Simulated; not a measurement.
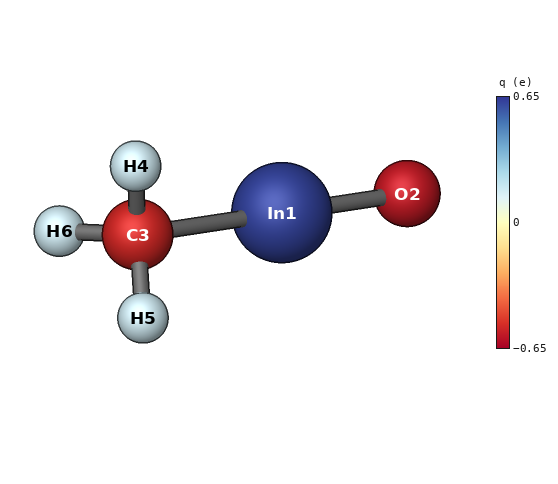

Atoms are coloured by their Mulliken charges. Computed geometry: PBE0-D4/def2-TZVP optimisation. Level of theory: RKS PBE0-D4/def2-TZVP, core potentials on In.

Give the Mulliken charges atom by atom.

```
atom  value (e)
 In1       0.62
  O2      −0.57
  C3      −0.54
  H4       0.16
  H5       0.16
  H6       0.16
```

Mulliken values depend strongly on the basis set and can even reverse the polarity of a bond.

Time and hardware: the PBE0-D4/def2-TZVP vibrational analysis behind this (6 atoms in its input) needed 28 s on 4 threads of Intel Xeon Platinum 8488C. The host was shared, so the time is rough. The program was a development build.
